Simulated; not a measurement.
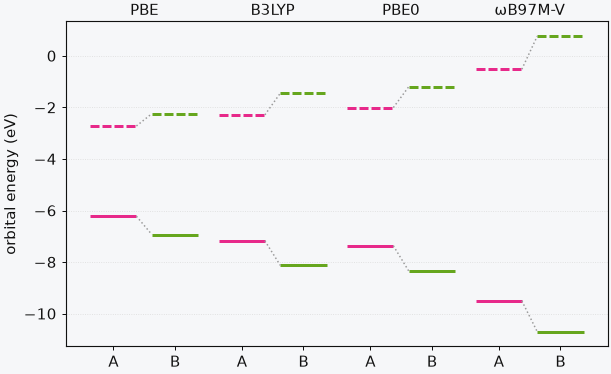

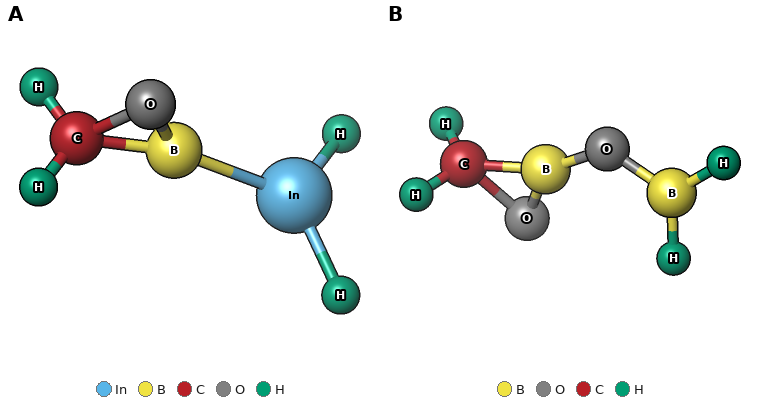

One change: A, CH₄BInO (SMILES [InH2][B]1CO1), becomes B, CH₄B₂O₂ (SMILES BOB1CO1). InH₂ on B is replaced by BH₂O (bound through O). HOMO (solid) and LUMO (dashed) computed in def2-TZVPP at PBE0-D4/def2-TZVP geometries, both minima by their frequencies, gas phase. Empty levels above zero depend strongly on the basis.

What does the change do to HOMO and LUMO?

PBE: the HOMO falls by 0.71 eV, the LUMO rises by 0.48 eV, and the separation goes from 3.50 to 4.69 eV. B3LYP: the HOMO falls by 0.95 eV, the LUMO rises by 0.84 eV, and the separation goes from 4.89 to 6.68 eV. PBE0: the HOMO falls by 0.98 eV, the LUMO rises by 0.81 eV, and the separation goes from 5.36 to 7.15 eV. ωB97M-V: the HOMO falls by 1.20 eV, the LUMO rises by 1.28 eV, and the separation goes from 8.98 to 11.47 eV.

Do the functionals agree on the effect?

They agree on the direction for both levels; the HOMO shift lies between −1.20 and −0.71 eV and the LUMO shift between 0.48 and 1.28 eV, while the separations themselves differ by up to 6.8 eV between functionals.

Known limits of this run: core potentials past krypton; spin-orbit coupling is left out, and with In it can shift these values; one conformer of each flexible molecule.
